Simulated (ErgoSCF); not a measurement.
# C7H16 (2,2,3-trimethylbutane): UHFLYP/STO-3G

Aim: the vertical singlet–triplet gap of C7H16 (2,2,3-trimethylbutane) at UHFLYP/STO-3G, from 2 runs. 

Program for the calculation: ErgoSCF 3.8.

7 further runs of the same task are left out: 2 that didn't finish, 5 set aside as unsound or not needed.

## Step 1: The molecule

C7H16 has 23 atoms, charge 0, and is taken as a singlet. As SMILES, `CC(C)C(C)(C)C`. The coordinates come from a PBE0-D4/def2-TZVP relaxation. This is one conformer, not always the lowest.

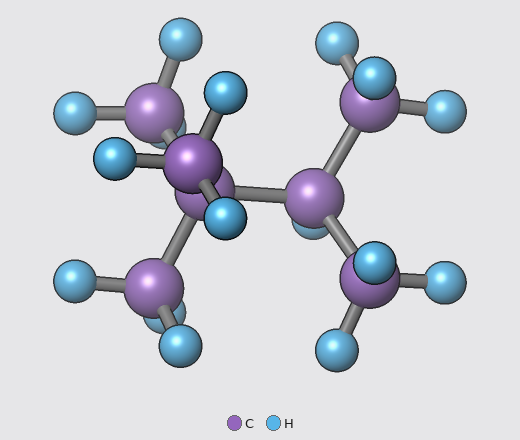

Viewed from a chosen angle; carbon purple, hydrogen blue.

## Step 2: The energy at UHFLYP/STO-3G

The input, ergo.in:

```
set_nthreads(1)
molecule_inline
C      1.73628036    -1.15707931    -3.23558907
C      0.31785193    -1.61930632    -0.77081929
C      2.00254277    -3.12749674     1.01459396
C     -0.79349600     0.81484990     0.42764502
C     -2.32984334     0.12755651     2.77562973
C     -2.58042102     2.09306066    -1.44828610
C      1.26403780     2.69342665     1.17975602
H      0.56918551    -0.23300323    -4.66157640
H      3.41756970     0.00585815    -2.93304392
H      2.37481882    -2.95307501    -4.03078582
H     -1.32432007    -2.80907788    -1.21962924
H      1.03632581    -3.66285615     2.75522069
H      3.70121759    -2.06736038     1.52595385
H      2.62653034    -4.86869039     0.09543117
H     -3.30815455     1.79523982     3.50430813
H     -3.76017704    -1.30050952     2.33759122
H     -1.14158355    -0.60282263     4.29572543
H     -4.02247103     0.77195312    -2.12140655
H     -3.55136231     3.67797396    -0.54556393
H     -1.57962207     2.83836864    -3.09102502
H      2.55396486     1.89785195     2.58155486
H      2.37897622     3.30267435    -0.44767612
H      0.41214927     4.38227488     2.01199140
EOF
spin_polarization = 0
basis = "STO-3G"
tmpdir = "."
scf.force_unrestricted = 1
scf.starting_guess_disturbance = 0.02
scf.output_mulliken_pop = 1
charge = 0
scf.max_number_of_iterations = 150
run "Combine hf=1 lyp=1"
```

On the command line:

```bash
ergo < ergo.in
```

What it wrote:

```text
[...]
INDF Weighted mixed functional:
[...]
INSC Energy   1 =       -206.04381032443
[...]
INDE PURIFICATION CONVERGED after 20 iterations
[...]
INDE PURIFICATION CONVERGED after 20 iterations
[...]
INDE PURIFICATION CONVERGED after 16 iterations
[...]
INDE E(LUMO) - E(HOMO) <=          1.10239241859 =         29.99762604033 eV
[...]
INSC Energy  12 =       -273.03984214919  ( diff     -0.000000000033879 )
[...]
RESC CONVERGED after  12 iterations.
RESC FINAL ENERGY:       -273.03984214919
RESC FINAL <S2> =          0.00000000000
[...]
INSC SCF: dipole_moment_x [atomic units] =      -0.01006512
INSC SCF: dipole_moment_y [atomic units] =      -0.00782353
INSC SCF: dipole_moment_z [atomic units] =      -0.00303053
[...]
```

It took 20 s on 1 thread of Arm Neoverse V2, shared host; peak memory 0.26 GiB.

## Step 3: The triplet at the same level

The input, input.ego:

```
# C7H16
set_nthreads(1)
scf.output_mulliken_pop = 1
scf.max_number_of_iterations = 150
basis = "STO-3G"
spin_polarization = 2
scf.starting_guess_disturbance = 0.02
tmpdir = "."
molecule_inline
C      1.73628036    -1.15707931    -3.23558907
C      0.31785193    -1.61930632    -0.77081929
C      2.00254277    -3.12749674     1.01459396
C     -0.79349600     0.81484990     0.42764502
C     -2.32984334     0.12755651     2.77562973
C     -2.58042102     2.09306066    -1.44828610
C      1.26403780     2.69342665     1.17975602
H      0.56918551    -0.23300323    -4.66157640
H      3.41756970     0.00585815    -2.93304392
H      2.37481882    -2.95307501    -4.03078582
H     -1.32432007    -2.80907788    -1.21962924
H      1.03632581    -3.66285615     2.75522069
H      3.70121759    -2.06736038     1.52595385
H      2.62653034    -4.86869039     0.09543117
H     -3.30815455     1.79523982     3.50430813
H     -3.76017704    -1.30050952     2.33759122
H     -1.14158355    -0.60282263     4.29572543
H     -4.02247103     0.77195312    -2.12140655
H     -3.55136231     3.67797396    -0.54556393
H     -1.57962207     2.83836864    -3.09102502
H      2.55396486     1.89785195     2.58155486
H      2.37897622     3.30267435    -0.44767612
H      0.41214927     4.38227488     2.01199140
EOF
run "Combine hf=1 lyp=1"
```

On the command line:

```bash
ergo input.ego
```

What it wrote:

```text
[...]
INDF Weighted mixed functional:
[...]
INSC Energy   1 =       -206.07052994099
[...]
INDE PURIFICATION CONVERGED after 38 iterations
[...]
INDE PURIFICATION CONVERGED after 38 iterations
[...]
INDE PURIFICATION CONVERGED after 23 iterations
[...]
INDE E(LUMO) - E(HOMO) <=          0.50707973837 =         13.79834268430 eV
[...]
INSC Energy  20 =       -272.48565014167  ( diff     -0.000000000015461 )
[...]
RESC CONVERGED after  20 iterations.
RESC FINAL ENERGY:       -272.48565014167
RESC FINAL <S2> =          2.01074547423
[...]
INSC SCF: dipole_moment_x [atomic units] =      -0.05471315
INSC SCF: dipole_moment_y [atomic units] =       0.02925466
INSC SCF: dipole_moment_z [atomic units] =       0.01705252
[...]
```

It took 35 s on 1 thread of Arm Neoverse V2, shared host; peak memory 0.26 GiB.

## Step 4: What came out

Level: UHFLYP/STO-3G.

| quantity | value |
| --- | --- |
| singlet: total energy | -273.03984 Eh |
| singlet: dipole moment | 0.03 D |
| triplet: total energy | -272.48565 Eh |
| triplet: dipole moment | 0.16 D |
| triplet: ⟨S²⟩ | 2.011 |
| vertical energy of the triplet above the singlet | 15.080 eV |

What this shows: At this shape the triplet lies 15.08 eV (348 kcal/mol) above the singlet. In a minimal basis such a difference can be off by several eV, whatever the method. Mulliken charges (triplet) run from -0.21 on C1 to +0.07 on H23.
